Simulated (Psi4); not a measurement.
**Geometry relaxation of SnH4 (part 1 of 3)**

- system: SnH4
- method: PBE/def2-SVP, RKS, dispersion D3(BJ), core potentials def2 (Psi4 1.11)

The geometry comes from this level: PBE0-D4/def2-TZVP.

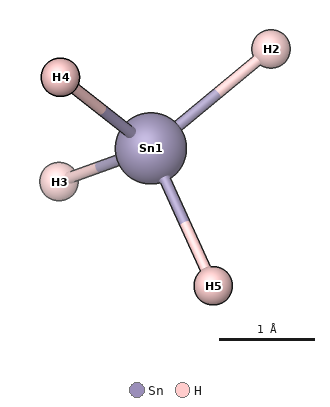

The structure as given in the input (ball-and-stick view, seen at a tilt; atoms are numbered from 1 in the order of the input). Sticks mark near contacts. Bond lengths as drawn: H–Sn 1.70 Å.

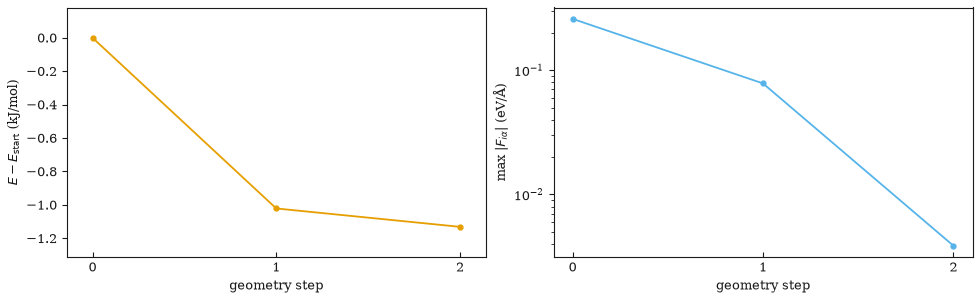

Progress of the relaxation, step by step (steps are counted from 0).

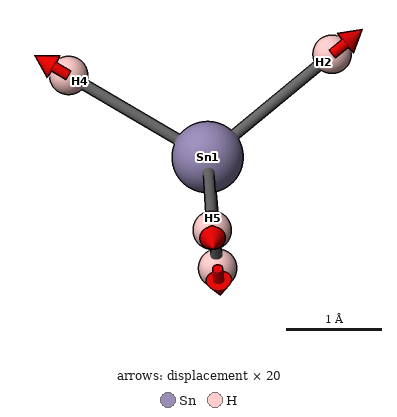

The starting structure with the displacements as red arrows, magnified 20 times (ball-and-stick view, seen at a tilt). The two geometries are laid on each other by the best rigid fit. The energy falls by 1.13 kJ/mol in 2 geometry steps. Largest force component: 0.26 eV/Å at the start, 0.0039 eV/Å at the end. The largest moves after the best rigid fit, 0.021 Å, are those of H2, H3, H4 and H5. Sn stays in place. Distances before and after: Sn1–H2 1.704 → 1.725 Å. (Atoms are counted from 1 in the order of the input.)

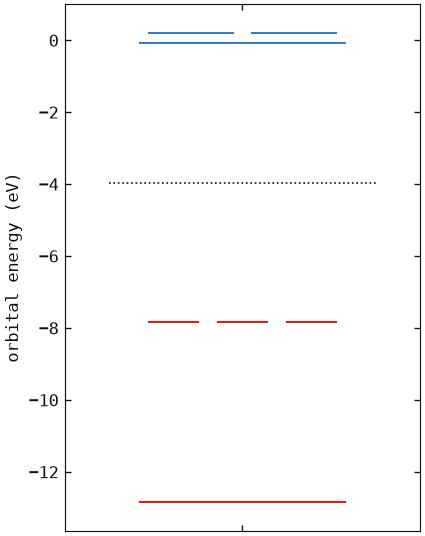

Orbital energies near the frontier; the dotted line parts filled from empty levels, and levels within 0.02 eV of each other stand side by side. Highest filled −7.85 eV, lowest empty −0.08 eV, 7.77 eV apart.

These pictures come from the run below.

### The input (job.py)
```python
import psi4

psi4.set_memory(1600000000)
psi4.set_num_threads(1)
psi4.core.set_output_file('run.log', False)

mol = psi4.geometry("""
0 1
Sn     0.00005669     0.00001890     0.00007559
H      1.55698315    -1.61284345     2.31102167
H     -2.95479467     0.76235331     1.02638585
H     -0.22073891    -1.84174598    -2.63142473
H      1.61849373     2.69217943    -0.70607727
units au
""")

options = {'basis': 'def2-SVP', 'geom_maxiter': 60}
psi4.set_options(options)

result = psi4.optimize("pbe-d3bj", molecule=mol)
print(f'pbe-d3bj energy: {result:.10f} Eh')
print(mol.to_string(dtype='xyz', units='Angstrom'))
for k, v in sorted(psi4.core.scalar_variables().items()):
    print(f'{k:45s} {v:18.10f}')
```

Launch command:
```bash
python job.py
```

### The program's output
```
gradient() will perform analytic gradient computation.

   => Loading Basis Set <=

    Name: DEF2-SVP
    Role: ORBITAL
    Keyword: BASIS

    !!!  WARNING: ECP capability is in beta. Please check occupations closely.  !!!

   => PBE-D3(BJ): Empirical Dispersion <=

        s6 =       1.000000
        s8 =       0.787500
        a1 =       0.428900
        a2 =       4.440700

         ---------------------------------------------------------
                                   SCF
                              RKS Reference
                        1 Threads,   1525 MiB Core
         ---------------------------------------------------------

  ==> Geometry <==

    Molecular point group: c1
    Full point group: C1

    Geometry (in Bohr), charge = 0, multiplicity = 1:

       Center              X                  Y                   Z               Mass
    ------------   -----------------  -----------------  -----------------  -----------------
         SN           0.000002305092     0.000001075780     0.000003227096   119.902201630000
         H            1.556928765092    -1.612861274220     2.310949307096     1.007825032230
         H           -2.954849054908     0.762335485780     1.026313487096     1.007825032230
         H           -0.220793294908    -1.841763804220    -2.631497092904     1.007825032230
         H            1.618439345092     2.692161605780    -0.706149632904     1.007825032230

  Running in c1 symmetry.

  Rotational constants: A =      2.16125  B =      2.16104  C =      2.16051 [cm^-1]
  Rotational constants: A =  64792.60170  B =  64786.46283  C =  64770.59465 [MHz]
  Nuclear repulsion =   28.473969962432189

  Charge       = 0
  Multiplicity = 1
  Electrons    = 26
  Nalpha       = 13
  Nbeta        = 13

  ==> Algorithm <==

  SCF Algorithm Type is DF.
  DIIS enabled.
  MOM disabled.
  Fractional occupation disabled.
  Guess Type is SAD.
  Energy threshold   = 1.00e-08
  Density threshold  = 1.00e-08
  Integral threshold = 1.00e-12

  ==> Primary Basis <==

  Basis Set: DEF2-SVP
    Blend: DEF2-SVP
    Number of shells: 22
    Number of basis functions: 46
    Number of Cartesian functions: 48
    Spherical Harmonics?: true
    Max angular momentum: 2

  Core potential: DEF2-SVP
    Number of shells: 4
    Number of ECP primitives: 18
    Number of ECP core electrons: 28
    Max angular momentum: 3

  ==> DFT Potential <==

   => LibXC <=

    Version 7.1.2

   => Composite Functional: PBE-D3BJ2B <=

    PBE GGA Exchange-Correlation Functional

    Deriv               =              1
    GGA                 =           TRUE
    Meta                =          FALSE

    Exchange Hybrid     =          FALSE
    MP2 Hybrid          =          FALSE

   => Exchange Functionals <=

    1.0000     XC_GGA_X_PBE

   => Correlation Functionals <=

    1.0000     XC_GGA_C_PBE

   => LibXC Density Thresholds  <==

    XC_GGA_C_PBE:  1.00E-12
    XC_GGA_X_PBE:  1.00E-15

   => Molecular Quadrature <=

    Radial Scheme          =       TREUTLER
    Pruning Scheme         =           NONE
    Nuclear Scheme         =       TREUTLER

    Blocking Scheme        =         OCTREE
    BS radius alpha        =              1
    Pruning alpha          =              1
    Radial Points          =             75
    Spherical Points       =            302
    Total Points           =         109109
    Total Blocks           =            869
    Max Points             =            256
    Max Functions          =             46
    Weights Tolerance      =       1.00E-15

   => Loading Basis Set <=

    Name: (DEF2-SVP AUX)
    Role: JKFIT
    Keyword: DF_BASIS_SCF

  ==> Integral Setup <==

  DFHelper Memory: AOs need 0.006 GiB; user supplied 0.978 GiB.
  SCF_SUBTYPE=INCORE selected. In-core MEM_DF algorithm will be used.
  Using in-core AOs.

  ==> MemDFJK: Density-Fitted J/K Matrices <==

    J tasked:                   Yes
    K tasked:                    No
    wK tasked:                   No
    Memory [MiB]:              1001
    Algorithm:                 Core
    Schwarz Cutoff:           1E-12
    Mask sparsity (%):       0.0000
    Fitting Condition:        1E-10

   => Auxiliary Basis Set <=

  Basis Set: (DEF2-SVP AUX)
    Blend: DEF2-UNIVERSAL-JKFIT
    Number of shells: 70
    Number of basis functions: 290
    Number of Cartesian functions: 389
    Spherical Harmonics?: true
    Max angular momentum: 5

  Cached 100.0% of DFT collocation blocks in 0.140 [GiB].

  Minimum eigenvalue in the overlap matrix is 1.9541725028E-02.
  Reciprocal condition number of the overlap matrix is 4.8598386354E-03.
    Using symmetric orthogonalization.

  ==> Pre-Iterations <==

  SCF Guess: Superposition of Atomic Densities via on-the-fly atomic UHF (no occupation information).

   -------------------------
    Irrep   Nso     Nmo
   -------------------------
     A         46      46
   -------------------------
    Total      46      46
   -------------------------

  ==> Iterations <==

                           Total Energy        Delta E     RMS |[F,P]|

   @DF-RKS iter SAD:  -215.34442690485244   -2.15344e+02   0.00000e+00
   @DF-RKS iter   1:  -216.56210745590127   -1.21768e+00   6.87656e-03 ADIIS/DIIS
   @DF-RKS iter   2:  -216.58319566935529   -2.10882e-02   7.12132e-03 ADIIS/DIIS
   @DF-RKS iter   3:  -216.63659729870193   -5.34016e-02   5.37617e-04 ADIIS/DIIS
   @DF-RKS iter   4:  -216.63705815779210   -4.60859e-04   5.61733e-05 DIIS
   @DF-RKS iter   5:  -216.63706405340571   -5.89561e-06   1.44305e-05 DIIS
   @DF-RKS iter   6:  -216.63706443980692   -3.86401e-07   2.33745e-06 DIIS
   @DF-RKS iter   7:  -216.63706445250426   -1.26973e-08   1.18920e-07 DIIS
   @DF-RKS iter   8:  -216.63706445253399   -2.97291e-11   8.29282e-09 DIIS
  Energy and wave function converged.

  ==> Post-Iterations <==

   Electrons on quadrature grid:
      Ntotal   =   25.9999963941 ; deviation = -3.606e-06

    Orbital Energies [Eh]
    ---------------------

    Doubly Occupied:

       1A     -4.892610     2A     -3.272813     3A     -3.272811
       4A     -3.272811     5A     -0.937932     6A     -0.937931
       7A     -0.937931     8A     -0.933349     9A     -0.933347
      10A     -0.474814    11A     -0.289311    12A     -0.289300
      13A     -0.289270

    Virtual:

      14A      0.005206    15A      0.009835    16A      0.009883
      17A      0.009903    18A      0.163810    19A      0.188005
      20A      0.188009    21A      0.188021    22A      0.278012
      23A      0.278025    24A      0.412446    25A      0.412485
      26A      0.412502    27A      0.544569    28A      0.703496
      29A      0.703519    30A      0.703584    31A      1.306379
      32A      1.306389    33A      1.306394    34A      1.489314
      35A      1.489361    36A      1.489383    37A      1.624291
      38A      1.624439    39A      1.666419    40A      1.855485
      41A      1.855584    42A      1.855623    43A     14.720084
      44A     14.720290    45A     14.720371    46A     51.654083

    Final Occupation by Irrep:
              A
    DOCC [    13 ]
    NA   [    13 ]
    NB   [    13 ]

  @DF-RKS Final Energy:  -216.63706445253399

   => Energetics <=

    Nuclear Repulsion Energy =             28.4739699624321894
    One-Electron Energy =                -435.1766973004351939
    Two-Electron Energy =                 209.5130918227512211
    DFT Exchange-Correlation Energy =     -19.4454827885799766
    Empirical Dispersion Energy =          -0.0019461487022316
    VV10 Nonlocal Energy =                  0.0000000000000000
    Total Energy =                       -216.6370644525339912

Computation Completed

Properties will be evaluated at   0.000000,   0.000000,   0.000000 [a0]

Properties computed using the SCF density matrix

 Multipole Moments:

 ------------------------------------------------------------------------------------
     Multipole            Electronic (a.u.)      Nuclear  (a.u.)        Total (a.u.)
 ------------------------------------------------------------------------------------

 L = 1.  Multiply by 2.5417464519 to convert [e a0] to [Debye]
 Dipole X            :          0.0002755           -0.0002235            0.0000520
 Dipole Y            :          0.0001372           -0.0001043            0.0000329
 Dipole Z            :          0.0003910           -0.0003129            0.0000780
 Magnitude           :                                                    0.0000994

 ------------------------------------------------------------------------------------

	total time  =          2 seconds =       0.03 minutes

         ------------------------------------------------------------
                                   SCF GRAD
         ------------------------------------------------------------

  ==> Geometry <==

    Molecular point group: c1
    Full point group: C1

    Geometry (in Bohr), charge = 0, multiplicity = 1:

       Center              X                  Y                   Z               Mass
    ------------   -----------------  -----------------  -----------------  -----------------
         SN           0.000002305092     0.000001075780     0.000003227096   119.902201630000
         H            1.556928765092    -1.612861274220     2.310949307096     1.007825032230
         H           -2.954849054908     0.762335485780     1.026313487096     1.007825032230
         H           -0.220793294908    -1.841763804220    -2.631497092904     1.007825032230
         H            1.618439345092     2.692161605780    -0.706149632904     1.007825032230

  Nuclear repulsion =   28.473969962432189

  ==> Basis Set <==

  Basis Set: DEF2-SVP
    Blend: DEF2-SVP
    Number of shells: 22
    Number of basis functions: 46
    Number of Cartesian functions: 48
    Spherical Harmonics?: true
    Max angular momentum: 2

  Core potential: DEF2-SVP
    Number of shells: 4
    Number of ECP primitives: 18
    Number of ECP core electrons: 28
    Max angular momentum: 3

  ==> DFJKGrad: Density-Fitted SCF Gradients <==

    Gradient:                    1
    J tasked:                  Yes
    K tasked:                   No
    wK tasked:                  No
    Integrals threads:           1
    Memory [MiB]:             1144
    Schwarz Cutoff:          1E-12
    Fitting Condition:       1E-10

   => Auxiliary Basis Set <=

  Basis Set: (DEF2-SVP AUX)
    Blend: DEF2-UNIVERSAL-JKFIT
    Number of shells: 70
    Number of basis functions: 290
    Number of Cartesian functions: 389
    Spherical Harmonics?: true
    Max angular momentum: 5

   => Molecular Quadrature <=

    Radial Scheme          =       TREUTLER
    Pruning Scheme         =           NONE
    Nuclear Scheme         =       TREUTLER

    Blocking Scheme        =         OCTREE
    BS radius alpha        =              1
    Pruning alpha          =              1
    Radial Points          =             75
    Spherical Points       =            302
    Total Points           =         109109
    Total Blocks           =            869
    Max Points             =            256
    Max Functions          =             46
    Weights Tolerance      =       1.00E-15

  -Total Gradient:
     Atom            X                  Y                   Z
    ------   -----------------  -----------------  -----------------
       1        0.000000058358     0.000002042043     0.000002419029
       2       -0.002648986624     0.002747519253    -0.003950622853
       3        0.005036949878    -0.001295825938    -0.001763884075
       4        0.000370150155     0.003140503000     0.004501241720
       5       -0.002759693333    -0.004588244476     0.001207285293

	total time  =          1 seconds =       0.02 minutes

    			-----------------------------------------

    			 OPTKING 3.0: for geometry optimizations

    			        with contributions from

    			-----------------------------------------

	                            ===> Fragment 1 <==

	 Z (Atomic Numbers)          Masses                          Geom
	      50.000000            119.902202         0.00000231  0.00000108  0.00000323
	       1.000000             1.007825          1.55692877 -1.61286127  2.31094931
	       1.000000             1.007825         -2.95484905  0.76233549  1.02631349
	       1.000000             1.007825         -0.22079329 -1.84176380 -2.63149709
	       1.000000             1.007825          1.61843935  2.69216161 -0.70614963
```

Timing: the Psi4 run behind this (5 atoms in its input) took 8.1 s on one thread of Intel Xeon 6975P-C (Granite Rapids). The host was shared, so the time is rough.
